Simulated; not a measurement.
System: ThSi$_{2}$Rh$_{2}$, space group I4/mmm (No. 139), 5 atoms in the cell, ThCr2Si2 type.

```yaml
crystal:
  lattice:
    - [-2.03867, 2.03867, 5.03770]
    - [2.03867, -2.03867, 5.03770]
    - [2.03867, 2.03867, -5.03770]
  atoms:
    - { symbol: Th, position: [0.00000, 0.00000, 0.00000] }
    - { symbol: Rh, position: [0.75000, 0.25000, 0.50000] }
    - { symbol: Rh, position: [0.25000, 0.75000, 0.50000] }
    - { symbol: Si, position: [0.37951, 0.37951, 0.00000] }
    - { symbol: Si, position: [0.62049, 0.62049, 0.00000] }
```

Computed with an electronic-structure code: DFT PBE, spin-orbit coupling, plane waves, PAW, 10×10×10 k mesh, 420 eV cutoff.

What does the calculation give for the electronic structure? The path is Γ–X–P–N–Γ–M–S|S0–Γ|X–R|G–M.

A metal: 6 spinor bands cross the Fermi level along this path (the two partners of a degenerate pair count as two). The last band that the electron count would fill rises to 0.52 eV above the Fermi level between G and M, leaving holes there, and the next band dips to 0.48 eV below it between S0 and Γ, holding electrons: an overlap of 1.01 eV. Bands cross the Fermi level on Γ–X, N–Γ, Γ–M, M–S, S0–Γ and G–M, and not on X–P, P–N and X–R. At Γ the nearest levels lie 0.10 eV below and 0.62 eV above the Fermi level.

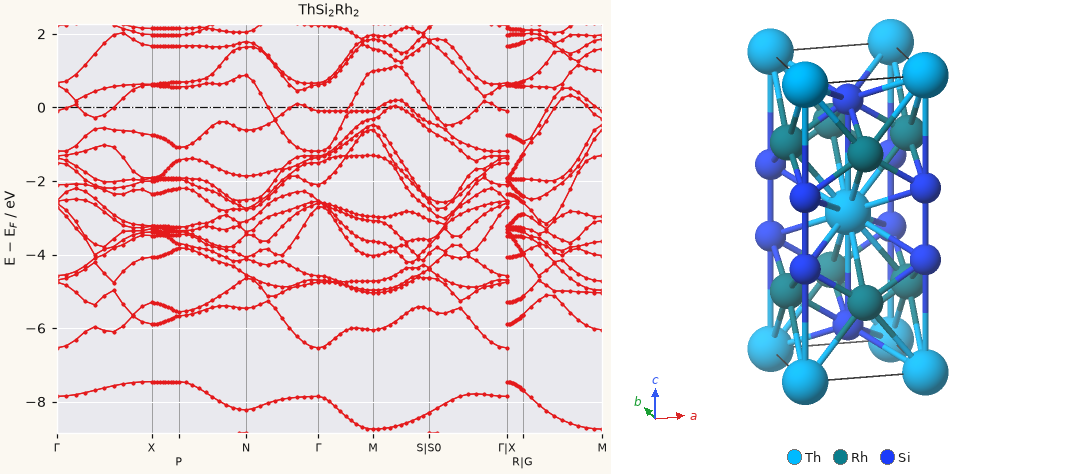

Band structure, beside the structure. Energies are counted from the Fermi level.

The PBE single point with spin-orbit coupling behind this (5 atoms in its input) took 58 s of wall time on 8 threads of Intel Xeon Platinum 8488C (Sapphire Rapids), with a peak memory of 1.9 GiB. Command: `dft run input.yaml --threads 8 --pin off --max-ram 15360MiB --backend cpu --events-out ev --progress --plain --runs-dir out`. The host was shared with other jobs. The program was a development build.
